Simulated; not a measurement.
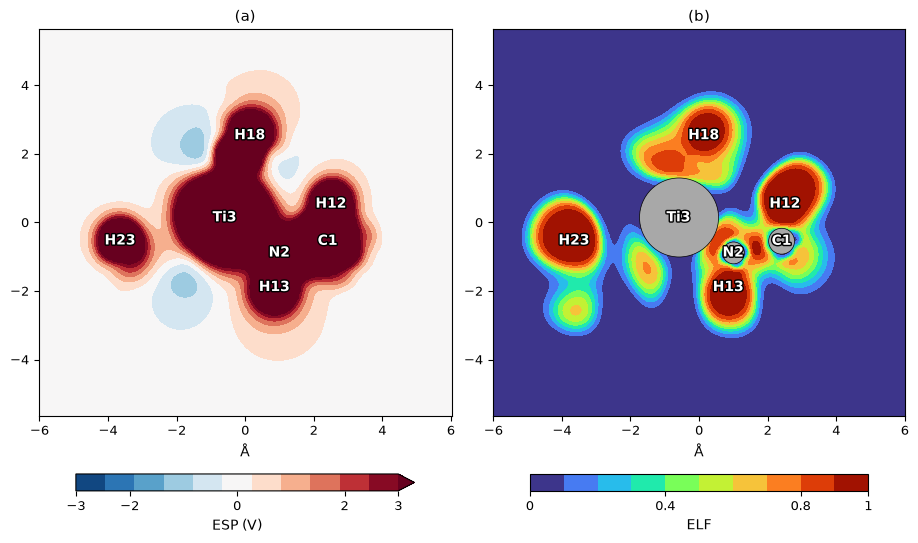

Figure. C₄H₁₆N₄Ti (SMILES C[NH][Ti]([NH]C)([NH]C)[NH]C). (a) molecular electrostatic potential; (b) ELF on the plane of atoms Ti3, N2 and H13. Grey discs cover the atomic cores in the ELF map.

Geometry: PBE0-D4/def2-TZVP.

Theory: RKS PBE0-D4/def2-TZVPP.

```
atom    x (Å)    y (Å)    z (Å)
   C  -1.3340   2.7414   0.3801
   N  -1.3545   1.3290   0.0869
  Ti  -0.0042   0.0006  -0.0040
   N   0.4617  -0.3463  -1.8096
   C  -0.1982  -0.0899  -3.0666
   N   1.5578   0.5892   0.8957
   C   2.1080   0.3156   2.2010
   N  -0.6803  -1.5707   0.8152
   C  -0.5854  -2.9725   0.4877
   H  -1.9454   2.9974   1.2554
   H  -1.6919   3.3489  -0.4618
   H  -0.3111   3.0550   0.5981
   H  -2.2990   0.9934  -0.0697
   H   1.3719  -0.7730  -1.9453
   H   0.3952   0.5542  -3.7288
   H  -1.1462   0.4205  -2.8852
   H  -0.4222  -1.0130  -3.6177
   H   2.1629   1.1978   0.3548
   H   2.1894   1.2199   2.8188
   H   1.4606  -0.3856   2.7314
   H   3.1059  -0.1396   2.1491
   H  -1.2561  -1.4165   1.6359
   H  -0.0100  -3.0956  -0.4321
   H  -0.0799  -3.5522   1.2716
   H  -1.5683  -3.4319   0.3193
```

Q: Interpret the plot.

A: Atoms in the plane: C, N, Ti and H. C–N (1.44 Å): the ELF peaks at about 0.95 between the atoms (a shared electron pair). Ti–N (1.90 Å): the ELF peaks at about 0.90 in the valence shell of N, 0.6 Å from its nucleus, and is about 0.30 at the midpoint. N–H (1.01 Å): the ELF climbs to about 1 towards the hydrogen, as it does in any bond to H: an ordinary covalent bond to hydrogen. C–H (1.09 Å): the ELF climbs to about 1 towards the hydrogen; an ordinary covalent bond to hydrogen. Outside the dense part of the molecule the potential is most negative (−1.2 V) near N2 and N6, which lies off the plane.

The PBE0-D4/def2-TZVPP single point behind this (25 atoms in its input) took 2.2 s on one NVIDIA H100 GPU, with 4 threads of AMD EPYC 7R13. Command: `dft run in.yaml --threads 4 --pin off --events-out ev --progress --plain --max-ram 46080MiB --backend cuda --devices 0, --max-vram 37GiB`. The host and GPU were shared, so the time is rough. The program was a development build.
